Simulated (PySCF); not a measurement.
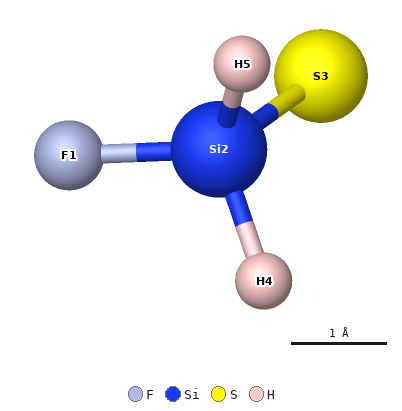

Fig. 1: The structure as given in the input (ball-and-stick view, seen at a tilt; atoms are numbered from 1 in the order of the input).

**Single-point calculation, with input and output: SiH₂SF (charge +1)**

- system: SiH₂SF, charge +1
- method: CISD/STO-3G, RHF (PySCF 2.14.0)

The geometry is that of the parent species in another charge or spin state. The geometry comes from this level: PBE0-D4/def2-TZVP.

**The input (run.py)**
```python
from pyscf import gto, scf, ci

molecule = gto.M(
    atom='''
F     -0.324300    -0.023300     1.585400
Si     0.086000    -0.081000     0.044500
S     -1.148000     1.061300    -1.211000
H     -0.023500    -1.493100    -0.391000
H      1.459700     0.462600    -0.069300
''',
    max_memory=1860,
    verbose=3,
    charge=1,
    spin=0,
    basis='sto-3g',
)

mf = scf.RHF(molecule)
mf.conv_tol = 1e-10
mf.kernel()
if not mf.converged:
    mf = mf.newton().run(mf.mo_coeff, mf.mo_occ)

cisd = ci.CISD(mf, frozen=11)
cisd.kernel()
etot = cisd.e_tot
print('E(%s) = %.9f' % ('CISD', etot))
```

Machine: 1 thread of Intel Xeon (Sapphire Rapids), 16 GiB of memory available, shared host.

Launch command:
```bash
OMP_NUM_THREADS=1 python run.py
```

**The program's output**
```
converged SCF energy = -777.693205099789
E(RCISD) = -777.7922493915163  E_corr = -0.0990442917272345
E(CISD) = -777.792249392
```

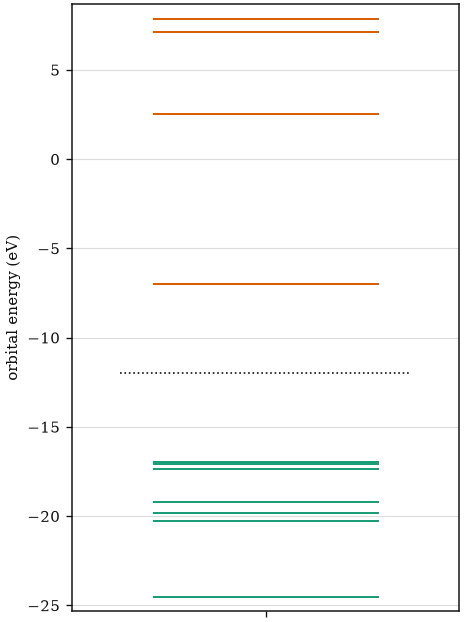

Fig. 2: Orbital energies near the frontier (SCF reference); the dotted line parts filled from empty levels, and levels within 0.02 eV of each other stand side by side. Highest filled −16.96 eV, lowest empty −7.00 eV, 9.96 eV apart.

**Results in brief**

- outcome: converged
- total energy: −777.792249 hartree
- SCF energy: −777.693205 hartree
- correlation energy: −0.099044 hartree
- basis functions: 25
- HOMO of the SCF reference: −16.96 eV
- LUMO of the SCF reference: −7.00 eV
- wall time: 0.68 s
- peak memory: 0.1 GiB

**Notes**

The record of the run, not the program, notes: dipole of an ion depends on the origin.
